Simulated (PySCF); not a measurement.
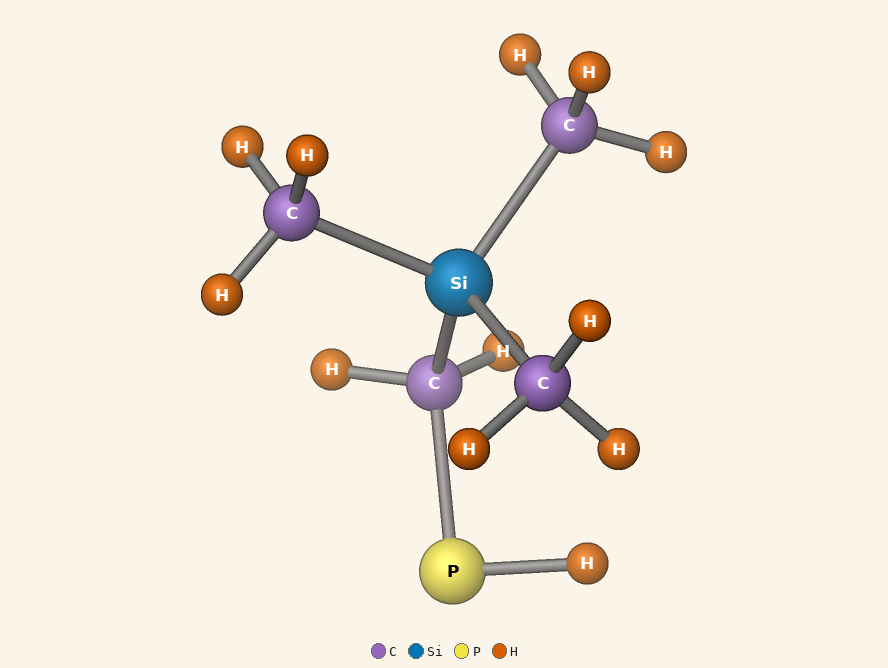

Orthographic view. Depth is shown by fading: the farther an atom, the more it takes the colour of the background. State: charge −1, singlet. Geometry: an image of a reaction path computed with GFN2-xTB, not a minimum.

Give the standard InChI.

Answer. InChI=1S/C4H12PSi/c1-6(2,3)4-5/h5H,4H2,1-3H3/q-1

Timing: the PBE0/pcSseg-1 NMR shielding run behind this (18 atoms in its input) took 19 s on one thread of Arm Neoverse V2, with a peak memory of 0.88 GiB. The host was shared with other jobs, which can slow a run.
